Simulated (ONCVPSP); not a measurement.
# Se: pseudopotential generation

- system: selenium (Se, Z = 34), core [Ar] 3d10, reference valence 4s2 4p4, valence charge 6.
- method: ONCV potential, PBE, scalar-relativistic, made with ONCVPSP 4.0.1

## Input
```
# ATOM AND REFERENCE CONFIGURATION
# atsym  z   nc   nv     iexc    psfile
  Se 34.00    6    2        4      upf
#
#   n    l    f
    1    0    2.00
    2    0    2.00
    2    1    6.00
    3    0    2.00
    3    1    6.00
    3    2   10.00
    4    0    2.00
    4    1    4.00
#
# PSEUDOPOTENTIAL AND OPTIMIZATION
# lmax
    2
#
#   l,   rc,      ep,       ncon, nbas, qcut
    0    1.50    0.00    3    6    4.60
    1    1.60    0.00    4    9    5.80
    2    1.25    0.08    4    8    7.50
#
# LOCAL POTENTIAL
# lloc, lpopt,  rc(5),   dvloc0
    4    5    0.90    2.00
#
# VANDERBILT-KLEINMAN-BYLANDER PROJECTORs
# l, nproj, debl
    0    2    3.70
    1    2    2.90
    2    2    1.70
#
# MODEL CORE CHARGE
# icmod, fcfact, rcfact
    3    3.50    1.80
#
# LOG DERIVATIVE ANALYSIS
# epsh1, epsh2, depsh
   -2.00    5.00    0.02
#
# OUTPUT GRID
# rlmax, drl
    6.00    0.01
#
# TEST CONFIGURATIONS
# ncnf
    4
# nvcnf
#   n    l    f
    2
    4    0    2.00
    4    1    3.00
#
    2
    4    0    2.00
    4    1    2.00
#
    2
    4    0    2.00
    4    1    1.00
#
    2
    4    0    2.00
    4    1    3.50
#
```

Command:
```bash
oncvpsp.x < Se.dat > Se.out
```

## Log (extracts)
```
ONCVPSP  (Optimized Norm-Conservinng Vanderbilt PSeudopotential)
scalar-relativistic version 4.0.1

#   n    l    f        energy (Ha)
    1    0    2.00    -4.5955541E+02
    2    0    2.00    -5.9063462E+01
    2    1    6.00    -5.1949331E+01
    3    0    2.00    -7.8464607E+00
    3    1    6.00    -5.6219110E+00
    3    2   10.00    -1.9523039E+00
    4    0    2.00    -6.3530042E-01
    4    1    4.00    -2.3929200E-01

Reference configufation results
  iterations    24
  all-electron total energy (Ha)   -2.42996348D+03

Begin loop to  construct optimized pseudo wave functions
and semi-local pseudopoentials for all angular momenta

   Wellstate for l =  0  n =  6
     eigenvalue =   3.0647
     asymptotic potential =   3.5647
     half-point radius =  3.0442

Calculating optimized projector #   1

 for l=   0

    Fraction of norm inside rc  0.358117
    Optimizing pswf for qcut=   4.60 a_B^-1,  ecut=  10.60 Ha
    Residual kinetic energy error=  1.21D-03 Ha

    Energy error per electron        Cutoff
         Ha          eV             Ha
         0.01000     0.27211        7.71
         0.00100     0.02721       11.35
         0.00010     0.00272       35.60
         0.00001     0.00027       60.70

Calculating optimized projector #   2

 for l=   0

    Fraction of norm inside rc  0.090571
    Optimizing pswf for qcut=   4.60 a_B^-1,  ecut=  10.60 Ha
    Residual kinetic energy error=  6.93D-03 Ha

    Energy error per electron        Cutoff
         Ha          eV             Ha
         0.01000     0.27211       10.23
         0.00100     0.02721       18.58
         0.00010     0.00272       39.75
         0.00001     0.00027       81.74

   Wellstate for l =  1  n =  6
     eigenvalue =   2.6607
     asymptotic potential =   3.1607
     half-point radius =  3.4914

Calculating optimized projector #   1

 for l=   1

    Fraction of norm inside rc  0.236378
    Optimizing pswf for qcut=   5.80 a_B^-1,  ecut=  16.82 Ha
    Residual kinetic energy error=  1.71D-05 Ha

    Energy error per electron        Cutoff
         Ha          eV             Ha
         0.01000     0.27211        3.39
         0.00100     0.02721       11.04
         0.00010     0.00272       14.54
         0.00001     0.00027       17.97

Calculating optimized projector #   2

 for l=   1

    Fraction of norm inside rc  0.106826
    Optimizing pswf for qcut=   5.80 a_B^-1,  ecut=  16.82 Ha
    Residual kinetic energy error=  4.97D-04 Ha

    Energy error per electron        Cutoff
         Ha          eV             Ha
         0.01000     0.27211        9.31
         0.00100     0.02721       13.97
         0.00010     0.00272      112.72
         0.00001     0.00027      139.46

   Wellstate for l =  2  n =  4
     eigenvalue =   0.0800
     asymptotic potential =   0.5800
     half-point radius = 17.8889

   Wellstate for l =  2  n =  5
     eigenvalue =   1.7800
     asymptotic potential =   2.2800
     half-point radius =  3.3895

Calculating optimized projector #   1

 for l=   2

    Fraction of norm inside rc  0.002550
    Optimizing pswf for qcut=   7.51 a_B^-1,  ecut=  28.22 Ha
    Residual kinetic energy error=  2.53D-02 Ha
 ERROR pspot:  first pseudo wave function has node,          program will stop
 ERROR pspot: try changing psp parameters for this l
```

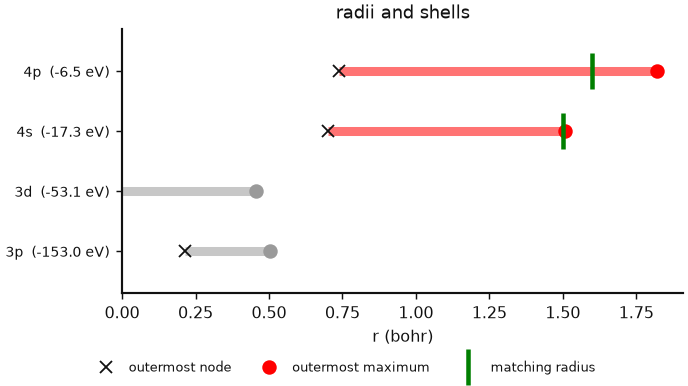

Figure 1. Outer shells of the all-electron reference atom: each bar runs from the outermost node (or the nucleus) to the outermost maximum of u(r); the tick is the radius chosen for the pseudo-wave. Shells without a tick have no pseudo-wave of their own. Levels, nodes and maxima are from ld1.x, scalar-relativistic.

- Radii against the shells: 4s: 1.50 bohr, between node and maximum; 4p: 1.60 bohr, between node and maximum.

## Outcome

| quantity | value |
| --- | --- |
| outcome | ended with an error |
| hardware | 1 CPU thread, shared host |
| wall time | 2.2 s |

## What went wrong

The generator stopped with the message “ERROR pspot: first pseudo wave function has node, program will stop”. In words: the optimised pseudo-wave of the first projector has a node, so the radial equation cannot be inverted for a potential. It was at work on the d channel when it stopped.
